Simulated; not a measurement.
C₂H₈FNOSSi: several calculations on one system

**1. Relaxation**

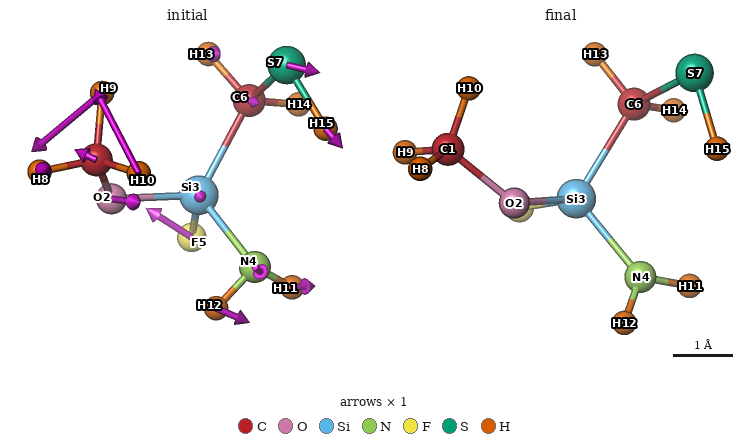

The structure of C2H8FNOSSi before (left) and after (right) a relaxation, at one scale. The purple arrows give the displacements, at their true length.

The picture is a ball-and-stick view, seen at a tilt.

The run was meant to prepare an end point of a later path (torsion) calculation, from a guessed geometry; whether the relaxed structure still is that end point isn't judged here.

Theory: RKS BLYP/6-31G.

Input
```yaml
crystal:
  periodic: [false, false, false]
  atoms:
    - { symbol: C, position_ang: [-0.9007, -1.8338, 0.5787] }
    - { symbol: O, position_ang: [0.0034, -1.5405, -0.4493] }
    - { symbol: Si, position_ang: [0.5271, 0.003, -0.7147] }
    - { symbol: "N", position_ang: [1.8197, 0.239, 0.4956] }
    - { symbol: F, position_ang: [1.4062, -0.0093, -2.0797] }
    - { symbol: C, position_ang: [-0.6837, 1.3842, -0.7869] }
    - { symbol: S, position_ang: [-1.3179, 1.7956, 0.8606] }
    - { symbol: H, position_ang: [-1.0637, -2.8541, 0.6193] }
    - { symbol: H, position_ang: [-1.9096, -1.3142, 0.3638] }
    - { symbol: H, position_ang: [-0.5982, -1.4473, 1.572] }
    - { symbol: H, position_ang: [2.4429, 0.8404, 0.12] }
    - { symbol: H, position_ang: [2.2297, -0.664, 0.6133] }
    - { symbol: H, position_ang: [-1.5697, 1.1265, -1.4523] }
    - { symbol: H, position_ang: [-0.2497, 2.2832, -1.1813] }
    - { symbol: H, position_ang: [-0.1577, 1.9406, 1.4702] }
basis:
  gaussian: { orbitals: "6-31G" }
hamiltonian:
  xc: blyp
relax:
  f_tol: 0.015
  max_steps: 40
```

Command:
```bash
dft run input.yaml --threads 1 --pin off --max-ram 2048MiB --backend cpu --events-out ev --progress --plain --runs-dir out
```

What changed between the two?

The atom that moves furthest after the best rigid fit is H10 (1.81 Å). By element the largest moves are H 1.81 Å, O 1.00 Å, F 0.97 Å, S 0.60 Å, N 0.48 Å, C 0.43 Å. Near-neighbour distances that change, for instance: C6–S7 1.813 → 1.932 Å, Si3–F5 1.624 → 1.723 Å, S7–H15 1.319 → 1.395 Å, O2–Si3 1.651 → 1.725 Å. Among the angles between lasting bonds that change: Si3–N4–H11 107.0° → 123.4°, Si3–N4–H12 104.9° → 120.6°, N4–Si3–F5 100.3° → 114.2°. Among other motions, groups turn about O2–Si3 by about 105°. Over 35 accepted moves (37 points after the start) the energy falls by 1.505 eV. Largest force component: 3.5 eV/Å at the start, 0.0083 eV/Å at the end. The line search rejected the trial steps at points 13, 21 of the run, counted from 0. The forces were under the threshold at step 28 (counted from 0), but the run went on from there. The run took 5.6 min on 1 thread of Intel(R) Xeon(R) Processor @ 2.70GHz (shared host), peak memory 0.22 GiB.

Limits of the set-up: the basis has no polarisation functions, which atoms past neon need.

**2. Relaxation**

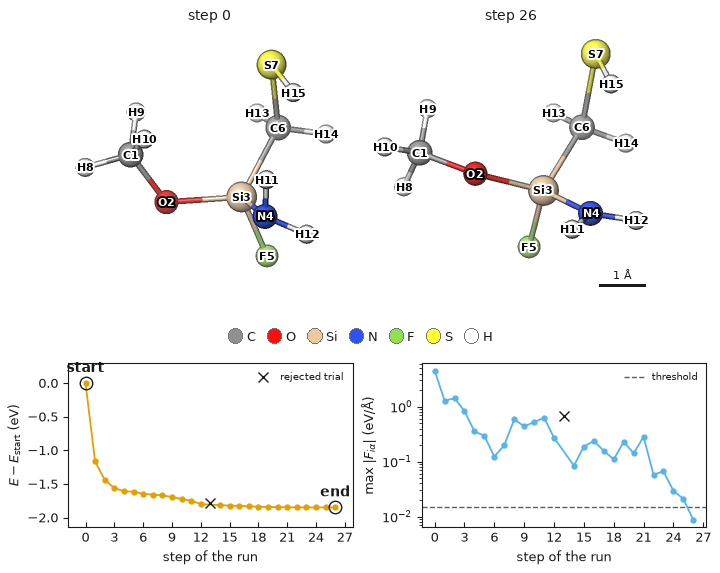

First and last geometry of a relaxation of C₂H₈FNOSSi, with the history of the run. Style: ball-and-stick. Shown at a tilt.

The run was meant to prepare an end point of a later path (torsion) calculation, from a guessed geometry; whether the relaxed structure still is that end point isn't judged here.

Computed with RKS BLYP/6-31G.

The input:
```yaml
crystal:
  periodic: [false, false, false]
  atoms:
    - { symbol: C, position_ang: [-0.9007, -1.8338, 0.5787] }
    - { symbol: O, position_ang: [0.0034, -1.5405, -0.4493] }
    - { symbol: Si, position_ang: [0.5271, 0.003, -0.7147] }
    - { symbol: "N", position_ang: [1.8197, 0.239, 0.4956] }
    - { symbol: F, position_ang: [1.4062, -0.0093, -2.0797] }
    - { symbol: C, position_ang: [-0.6837, 1.3842, -0.7869] }
    - { symbol: S, position_ang: [-1.3179, 1.7956, 0.8606] }
    - { symbol: H, position_ang: [-1.0637, -2.8541, 0.6193] }
    - { symbol: H, position_ang: [-1.9096, -1.3142, 0.3638] }
    - { symbol: H, position_ang: [-0.5982, -1.4473, 1.572] }
    - { symbol: H, position_ang: [1.41173, 0.59398, 1.26934] }
    - { symbol: H, position_ang: [2.43704, 0.90825, 0.08529] }
    - { symbol: H, position_ang: [-1.5697, 1.1265, -1.4523] }
    - { symbol: H, position_ang: [-0.2497, 2.2832, -1.1813] }
    - { symbol: H, position_ang: [-0.1577, 1.9406, 1.4702] }
basis:
  gaussian: { orbitals: "6-31G" }
hamiltonian:
  xc: blyp
relax:
  f_tol: 0.015
  max_steps: 40
```

Launched with:
```bash
dft run input.yaml --threads 1 --pin off --max-ram 2048MiB --backend cpu --events-out ev --progress --plain --runs-dir out
```

### Read the history and describe the run.

It converged. Over 25 accepted moves (26 points after the start) the energy falls by 1.849 eV. The largest force component goes from 4.5 to 0.0087 eV/Å. The line search rejected the trial step at point 13 of the run, counted from 0. The largest move after the best rigid fit is that of H10, 1.39 Å. By element the largest moves are H 1.39 Å, O 1.25 Å, F 0.88 Å, S 0.58 Å, N 0.54 Å, Si 0.36 Å. Near-neighbour distances that change, for instance: C6–S7 1.813 → 1.931 Å, Si3–F5 1.624 → 1.723 Å, S7–H15 1.319 → 1.395 Å, O2–Si3 1.651 → 1.725 Å. Among the angles between lasting bonds that change: Si3–N4–H12 104.9° → 123.4°, N4–Si3–F5 100.3° → 114.1°, Si3–N4–H11 107.0° → 120.6°. Among other motions, groups turn about C1–O2 by about 125°, O2–Si3 by about 105°. The run took 4.1 min on 1 thread of Intel(R) Xeon(R) Processor @ 2.70GHz, on a shared host, peak memory 0.23 GiB.

Limits of the set-up: the basis has no polarisation functions, which atoms past neon need.

**3. Path**

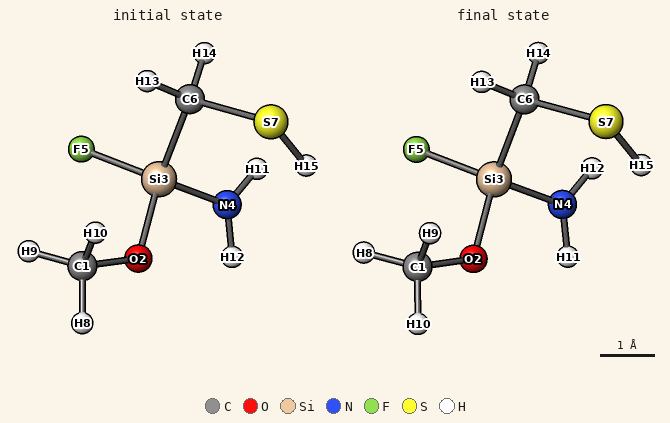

The two relaxed end points of a path for C$_{2}$H$_{8}$FNOSSi. Style: ball-and-stick. Shown from a free direction.

Level of theory: RKS BLYP/6-31G.

Settings: 5 movable images; climbing image; force threshold 0.05 eV/Å; iteration limit 36.

Start:
```xyz
15

C    -1.1666   -2.1007    0.3279
O     0.0910   -1.3456    0.4682
Si    0.5432    0.0010   -0.5103
N     2.1159    0.4365    0.1083
F     0.5526   -0.5314   -2.1489
C    -0.6071    1.5255   -0.5191
S    -0.9660    2.2108    1.2507
H    -1.1317   -2.8989    1.0813
H    -1.2537   -2.5485   -0.6767
H    -2.0390   -1.4534    0.5255
H     2.6050    1.2871   -0.1560
H     2.6840   -0.2450    0.6052
H    -1.5945    1.2806   -0.9356
H    -0.1769    2.3313   -1.1341
H     0.3221    1.9999    1.7430
```

End:
```xyz
15

C    -1.1892   -2.0798    0.3850
O     0.0613   -1.3181    0.5467
Si    0.5682   -0.0287   -0.4806
N     2.1068    0.4420    0.1965
F     0.6648   -0.6517   -2.0843
C    -0.5761    1.4927   -0.6358
S    -1.0127    2.2882    1.0690
H    -1.2217   -2.5906   -0.5929
H    -2.0694   -1.4212    0.4918
H    -1.1998   -2.8288    1.1885
H     2.6443   -0.2091    0.7635
H     2.6130    1.2748   -0.0918
H    -1.5439    1.2218   -1.0813
H    -0.1160    2.2579   -1.2801
H     0.2486    2.1000    1.6352
```

**What barrier does the band find between them, and by what path?**

The two ends have the same energy, and the highest point, image 3, lies 0.183 eV above the start. The motion is a rotation about the Si3–N4 bond by about 180°, with a turn of about 120° about C1–O2. No bond forms or breaks between the ends. Bond angles that change up to the highest image, for instance: O2–Si3–N4 103.3° → 117.1°, N4–Si3–F5 114.2° → 104.8°. The band converged in 25 iterations, with a climbing image at the top. At the top, the vibrational analysis gives one imaginary mode (77i cm⁻¹), as a transition state must have.

Energies of the converged images:

```json
{"image": "0", "path (Å)": "0.00", "E (eV)": "0.000"}
{"image": "1", "path (Å)": "1.54", "E (eV)": "0.021"}
{"image": "2", "path (Å)": "3.09", "E (eV)": "0.132"}
{"image": "3", "path (Å)": "4.63", "E (eV)": "0.183"}
{"image": "4", "path (Å)": "5.72", "E (eV)": "0.123"}
{"image": "5", "path (Å)": "6.80", "E (eV)": "0.031"}
{"image": "6", "path (Å)": "7.89", "E (eV)": "0.000"}
```

The geometry at the top of the path:

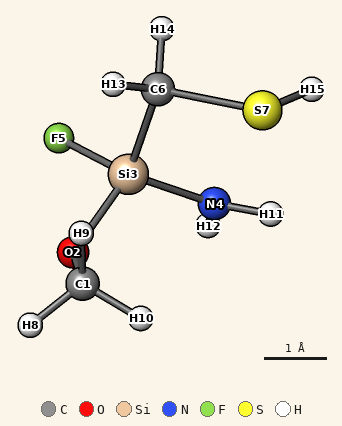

Limits of the set-up: the basis has no polarisation functions, which atoms past neon need.

The run took 16 min on 1 thread of Intel(R) Xeon(R) Processor @ 2.70GHz (shared host), peak memory 0.17 GiB.
